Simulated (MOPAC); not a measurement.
**Optimise calculation, with input and output: C2H5AlFN**

System: C2H5AlFN, SMILES FC[N]1[CH2][AlH]1.
Method: PM6-D3H4, closed shell, dispersion D3H4, COSMO solvent acetone (MOPAC 23.2.5).

The geometry comes from this level: GFN2-xTB.

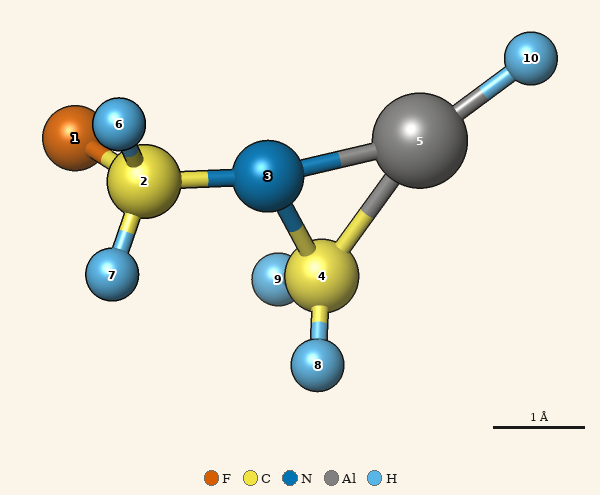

**Figure 1.** The structure (ball-and-stick view, seen at a tilt; atoms are numbered from 1 in the order of the input). Sticks mark near contacts. Bond lengths as drawn: Al–C 1.93 Å, Al–H 1.53 Å, Al–N 1.77 Å, C–F 1.41 Å, C–H 1.09 to 1.10 Å and C–N 1.40 to 1.56 Å.

## Input (input.mop)
```
PM6-D3H4 EPS=20.5 CYCLES=30 LBFGS AM1 ITRY=91 THREADS=1 AUX(PRECISION=6)
PM6-D3H4 optimise

F     0.000000  0    0.000000  0    0.000000  0   0   0   0
C     1.407540  1    0.000000  0    0.000000  0   1   0   0
N     1.397287  1  112.221860  1    0.000000  0   2   1   0
C     1.562111  1  117.030730  1  -77.662640  1   3   2   1
Al    1.771713  1   70.617370  1 -171.909820  1   3   4   2
H     1.095874  1  111.585020  1  164.770590  1   2   3   4
H     1.101161  1  110.768810  1 -112.184930  1   2   6   1
H     1.092091  1  111.832190  1  -66.680670  1   4   3   2
H     1.090958  1  109.534230  1 -125.655680  1   4   8   3
H     1.534607  1  151.744340  1  178.947780  1   5   3   4
```

Machine: 1 thread of Arm Neoverse N1, 98 GiB of memory available, shared host.

Launched with:
```bash
mopac input.mop
```

## The program's output
```
MOPAC v23.2.5
AM1 CALCULATION RESULTS

 *  AM1        - The AM1 Hamiltonian to be used
 *  PM6-D3H4   - CORRECT DISPERSION AND HYDROGEN BOND TERMS USING THE D3H4 METHOD
 *  EPS=20.5   - USE COSMO IMPLICIT SOLVATION MODEL
 *  LBFGS      - USE THE LBFGS GEOMETRY OPTIMIZER
 *  THREADS=1  - MULTI-THREADING NOT USED
 *  CYCLES=    - DO A MAXIMUM OF 30 STEPS
 *  ITRY=      - DO A MAXIMUM OF    91 ITERATIONS FOR SCF
 *  AUX        - OUTPUT AUXILIARY INFORMATION

           ONLY ONE OF MNDO, MNDOD, AM1, PM3, RM1, PM6, PM7, PM8, AND INDO ALLOWED

          IMPOSSIBLE OPTION REQUESTED
 *
 *  Errors detected in keywords.  Job stopped here to avoid wasting time.
 *

 *                                                                            *
 *     Error and normal termination messages reported in this calculation     *
 *                                                                            *
 * IMPOSSIBLE OPTION REQUESTED                                                *
 * JOB ENDED NORMALLY                                                         *
 *                                                                            *

 TOTAL JOB TIME:             0.00 SECONDS

 == MOPAC DONE ==
```

## Outcome

| quantity | value |
| --- | --- |
| outcome | refused by the program |

## What went wrong

Some settings of this run were drawn to be unusual or wrong. The program refused the input: “IMPOSSIBLE OPTION REQUESTED”
